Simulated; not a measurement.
Run report: SnH4 (charge +1), geometry relaxation

SnH4, charge +1, multiplicity 2, computed with PBE/def2-TZVP, UKS, dispersion D3(BJ), core potentials def2-TZVP.

The geometry was optimised with PBE-D3(BJ)/def2-TZVP. Figures and captions count atoms from 1; the log counts them from 0 in places.

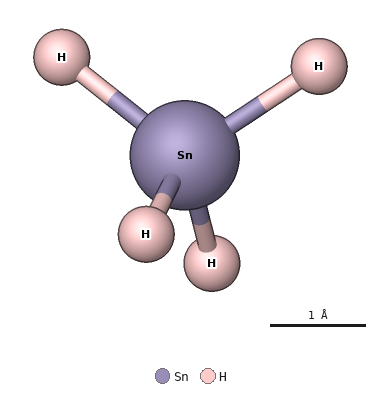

Fig. 1: The starting structure (ball-and-stick view, seen at a tilt). Sticks mark near contacts. Bond lengths as drawn: H–Sn 1.72 Å.

## The input
```yaml
crystal:
  periodic: [false, false, false]
  atoms:
    - {symbol: Sn, position_ang: [0.000009, -0.000001, 0.000009]}
    - {symbol: H, position_ang: [0.829703, -0.859595, 1.231777]}
    - {symbol: H, position_ang: [-1.574799, 0.406304, 0.547216]}
    - {symbol: H, position_ang: [-0.117525, -0.981563, -1.402581]}
    - {symbol: H, position_ang: [0.862612, 1.434835, -0.376431]}
basis:
  gaussian:
    orbitals: def2-TZVP
relax: {}
hamiltonian:
  xc: pbe
  dispersion: d3bj
magnetization:
  spin_polarized: true
  initial_magnetization: 1
total_charge: 1
```

Hardware: 1 thread of Arm Neoverse V1, 24 GiB of memory available, shared host.

Run as:
```bash
dft run in.yaml --threads 1 --pin off --max-ram 3480MiB --events-out events.jsonl --progress --plain --runs-dir runs
```

## What the program printed
```
The last accepted step is kept in runs//last_step.txt (removed where the run ends without a failure and the disk answers)
Functional definition: PBE
  name "PBE"
  parameter kappa = 0.804
  parameter beta = 0.06672455060314922
  exchange = pbe_x(kappa = kappa, mu = beta*pi^2/3)
  correlation = pbe_c(beta = beta)
564 factors; their error is unknown
mean field evaluation 1: about -5882.8819 eV, gradient 1.2e1 eV
mean field evaluation 2: about -5880.6212 eV, gradient 2.2e1 eV
mean field evaluation 4: about -5883.1871 eV, gradient 9.7e0 eV
mean field evaluation 8: about -5883.5741 eV, gradient 6.6e0 eV
mean field evaluation 16: about -5884.1137 eV, gradient 1.0e-5 eV
mean field evaluation 32: about -5884.1134 eV, gradient 1.3e-5 eV
mean field -5884.11370757 eV, -216.2371903577 hartree, gradient 1.0e-5 eV, S^2 0.755027; 4 other end points of the search recorded, 0 dependent functions left out
the calculation of the forces begins
reference -5884.11375153 eV, -216.2371919733 hartree; 13, 12 occupied and 61, 62 virtual orbitals, 564 factors
relax step   1: F+E_penalty+E_count = -5884.16653372 eV  Δ(F+E_penalty+E_count) = +0.000e0 eV  max|allowed force component| = 8.283e-1 eV/Å  Δτ_max = 0.0000 Å  (153 SCF iters, accepted)
these checks for a lower state are left out or cut short: starts, cluster_reference, orbital_swaps, neighbouring_geometries, increment
564 factors; their error is unknown
mean field -5884.54004663 eV, -216.2528580293 hartree, gradient 2.2e-5 eV, S^2 0.754941; 1 other end points of the search recorded, 0 dependent functions left out
the calculation of the forces begins
reference -5884.54009159 eV, -216.2528596816 hartree; 13, 12 occupied and 61, 62 virtual orbitals, 564 factors
relax step   2: F+E_penalty+E_count = -5884.59232995 eV  Δ(F+E_penalty+E_count) = -4.258e-1 eV  max|allowed force component| = 4.098e-1 eV/Å  Δτ_max = 0.1985 Å  (52 SCF iters, accepted)
these checks for a lower state are left out or cut short: starts, cluster_reference, orbital_swaps, neighbouring_geometries, increment
564 factors; their error is unknown
mean field -5884.72996476 eV, -216.2598373917 hartree, gradient 1.4e-5 eV, S^2 0.754559; 0 other end points of the search recorded, 0 dependent functions left out
the calculation of the forces begins
reference -5884.73000941 eV, -216.2598390325 hartree; 13, 12 occupied and 61, 62 virtual orbitals, 564 factors
relax step   3: F+E_penalty+E_count = -5884.78235954 eV  Δ(F+E_penalty+E_count) = -1.900e-1 eV  max|allowed force component| = 2.460e-1 eV/Å  Δτ_max = 0.1950 Å  (28 SCF iters, accepted)
these checks for a lower state are left out or cut short: starts, cluster_reference, orbital_swaps, neighbouring_geometries, increment
564 factors; their error is unknown
mean field evaluation 64: about -5884.7614 eV, gradient 9.2e-2 eV
mean field -5884.76144641 eV, -216.2609943209 hartree, gradient 1.4e-5 eV, S^2 0.754302; 0 other end points of the search recorded, 0 dependent functions left out
the calculation of the forces begins
reference -5884.76149065 eV, -216.2609959467 hartree; 13, 12 occupied and 61, 62 virtual orbitals, 564 factors
relax step   4: F+E_penalty+E_count = -5884.81402569 eV  Δ(F+E_penalty+E_count) = -3.167e-2 eV  max|allowed force component| = 5.073e-2 eV/Å  Δτ_max = 0.0918 Å  (28 SCF iters, accepted)
these checks for a lower state are left out or cut short: starts, cluster_reference, orbital_swaps, neighbouring_geometries, increment
564 factors; their error is unknown
mean field -5884.76194075 eV, -216.2610124877 hartree, gradient 2.6e-5 eV, S^2 0.754257; 0 other end points of the search recorded, 0 dependent functions left out
the calculation of the forces begins
reference -5884.76198495 eV, -216.2610141120 hartree; 13, 12 occupied and 61, 62 virtual orbitals, 564 factors
relax step   5: F+E_penalty+E_count = -5884.81455395 eV  Δ(F+E_penalty+E_count) = -5.283e-4 eV  max|allowed force component| = 8.597e-3 eV/Å  Δτ_max = 0.0041 Å  (23 SCF iters, accepted)
```

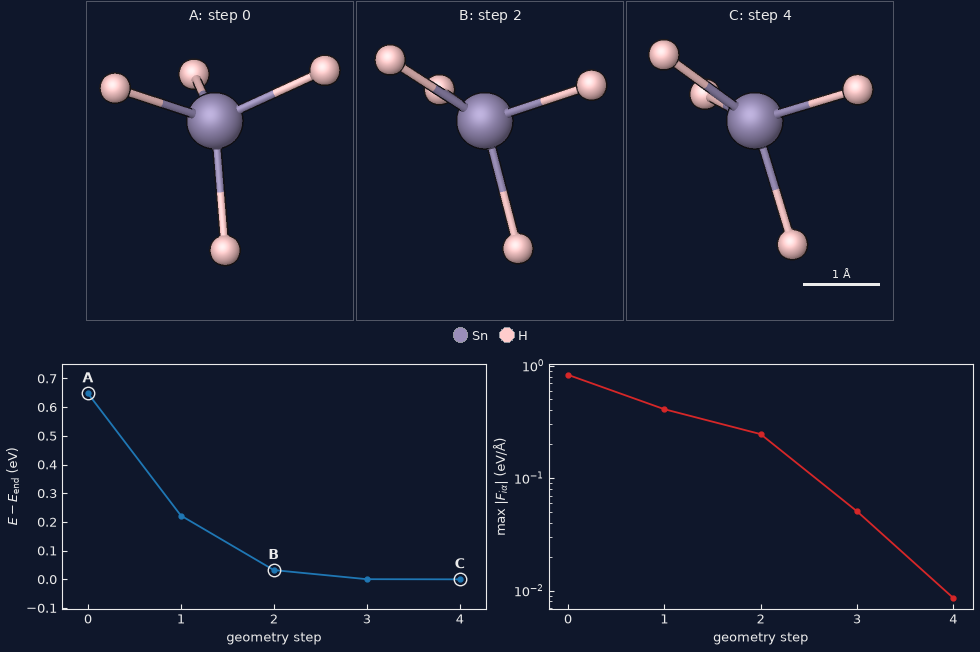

Fig. 2: Frames of the relaxation (ball-and-stick view, seen at a tilt) above the curves, on which the letters mark them (the first geometry is step 0 here and step 1 in the log).

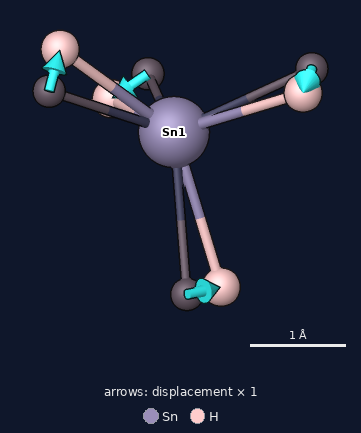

Fig. 3: Start (faint) and end (solid) with the displacements as teal arrows, at true length (ball-and-stick view, seen at a tilt). The two geometries are laid on each other by the best rigid fit. The largest moves after the best rigid fit, 0.47 Å, are those of H2, H3, H4 and H5. Sn stays in place. Among the contacts that change: Sn1–H2 1.716 → 1.741 Å. Among the angles that change: H2–Sn1–H3 109.5° → 140.4°, H2–Sn1–H4 109.5° → 96.6°. Over 4 geometry steps the energy falls by 0.648 eV. Largest force component: 0.83 eV/Å at the start, 0.0086 eV/Å at the end. (Atoms are counted from 1 in the order of the input.)

```
564 factors; their error is unknown
mean field -5884.76194075 eV, -216.2610124877 hartree, gradient 2.6e-5 eV, S^2 0.754257; 1 other end points of the search recorded, 0 dependent functions left out
the calculation of the forces begins
reference -5884.76198495 eV, -216.2610141120 hartree; 13, 12 occupied and 61, 62 virtual orbitals, 564 factors
Total energy: -5884.81459815 eV, -216.2629476115 hartree
Atom 0 at     0.000061     0.000020     0.000030 Å, force     0.000009     0.000004     0.000003 eV/Å
Atom 1 at     1.183713    -0.875142     0.930100 Å, force    -0.007868     0.004558    -0.003222 eV/Å
Atom 2 at    -1.627590     0.605015     0.129676 Å, force     0.008597    -0.004111     0.001467 eV/Å
Atom 3 at    -0.351072    -1.277617    -1.129763 Å, force     0.002987     0.008050     0.004389 eV/Å
Atom 4 at     0.794889     1.547704     0.069947 Å, force    -0.003725    -0.008500    -0.002637 eV/Å
Dipole moment:    -0.000042    -0.000016    -0.000022 e Å
```

## Trajectory as extended XYZ (Å, eV, eV/Å), 5 frames, from step=1 to step=5
```
5
Properties=species:S:1:pos:R:3:forces:R:3 step=1 energy=-5884.16653
Sn    0.0000    0.0000    0.0000    0.0003   0.0001   0.0002
H     0.8297   -0.8596    1.2318    0.8283  -0.3249  -0.0263
H    -1.5748    0.4063    0.5472   -0.6324   0.4442  -0.4420
H    -0.1175   -0.9816   -1.4026   -0.3958  -0.7937  -0.0777
H     0.8626    1.4348   -0.3764    0.1996   0.6743   0.5458
5
Properties=species:S:1:pos:R:3:forces:R:3 step=2 energy=-5884.59233
Sn    0.0000    0.0000    0.0000    0.0001   0.0001   0.0000
H     1.0074   -0.8978    1.1519    0.1222   0.1218  -0.4038
H    -1.6549    0.5039    0.3940    0.2060   0.0778  -0.3800
H    -0.2189   -1.1408   -1.3410   -0.1471  -0.0578   0.4098
H     0.8663    1.5347   -0.2049   -0.1813  -0.1419   0.3740
5
Properties=species:S:1:pos:R:3:forces:R:3 step=3 energy=-5884.78236
Sn    0.0001    0.0000    0.0000    0.0000   0.0000   0.0000
H     1.1411   -0.8918    1.0102   -0.0884   0.1305  -0.2229
H    -1.6540    0.5798    0.2144    0.2364  -0.0405  -0.1305
H    -0.3132   -1.2485   -1.2087   -0.0078   0.1182   0.2460
H     0.8261    1.5605   -0.0159   -0.1402  -0.2082   0.1074
5
Properties=species:S:1:pos:R:3:forces:R:3 step=4 energy=-5884.81403
Sn    0.0001    0.0000    0.0000    0.0000   0.0000   0.0000
H     1.1868   -0.8772    0.9320   -0.0393   0.0272  -0.0265
H    -1.6314    0.6066    0.1296    0.0507  -0.0202  -0.0009
H    -0.3521   -1.2808   -1.1321    0.0126   0.0417   0.0329
H     0.7967    1.5514    0.0705   -0.0241  -0.0487  -0.0055
5
Properties=species:S:1:pos:R:3:forces:R:3 step=5 energy=-5884.81455
Sn    0.0001    0.0000    0.0000    0.0000   0.0000   0.0000
H     1.1837   -0.8751    0.9301   -0.0079   0.0046  -0.0032
H    -1.6276    0.6050    0.1297    0.0086  -0.0041   0.0015
H    -0.3511   -1.2776   -1.1298    0.0030   0.0080   0.0044
H     0.7949    1.5477    0.0699   -0.0037  -0.0085  -0.0026
```

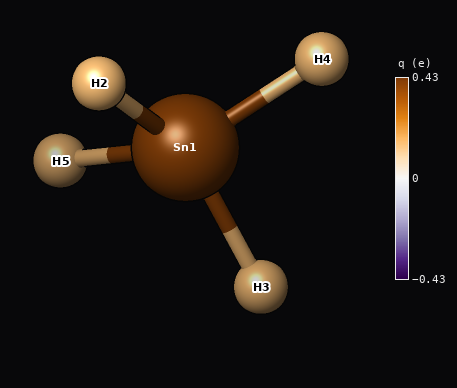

Fig. 4: Mulliken charges, as the colour of each atom (ball-and-stick view, seen at a tilt; atoms are numbered from 1 in the order of the input). By element: Sn +0.41 and H +0.15 e.

## Results in brief

- outcome: converged
- total energy: −216.262948 hartree
- SCF energy: −216.261014 hartree
- dispersion energy: −0.001933 hartree
- basis functions: 74
- largest force: 0.010 eV/Å
- ⟨S²⟩: 0.754
- SCF solution under orbital rotations: stable
- wall time: 17 s
- peak memory: 0.13 GiB
